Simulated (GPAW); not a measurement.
# Transmission: one Pd atom in a Li chain

The transmission of one Pd atom in a Li chain, at zero bias (PBE in GPAW, DZP basis). The grey steps count the channels that the perfect lead has open at each energy, the most that could pass. The atoms stand where they were built, without relaxation. Both spins are treated alike.

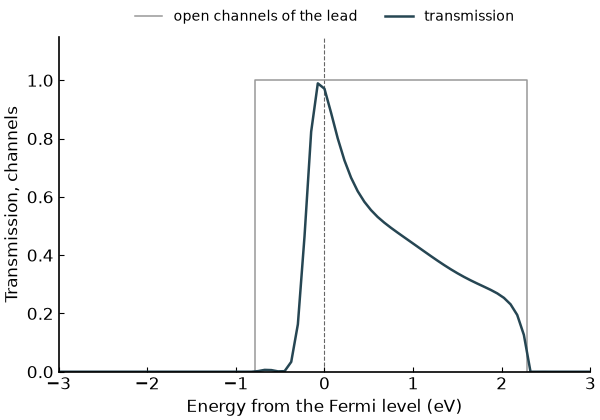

At the Fermi level the lead offers one channel for each spin, of which 0.971 gets through. That makes a conductance of 0.971 G₀ (G₀ = 2e²/h). The leads are straight, evenly spaced chains, which a free chain of such atoms needn't be.

Values given without a source come from calculations.

Run time: 18 s on 1 thread of AMD EPYC 9R45 (Zen 5), shared host (GPAW, transmission, PBE, LCAO, Li10Pd, 11 atoms, k-mesh 1×1×3, basis dzp, transverse mesh 1×1).
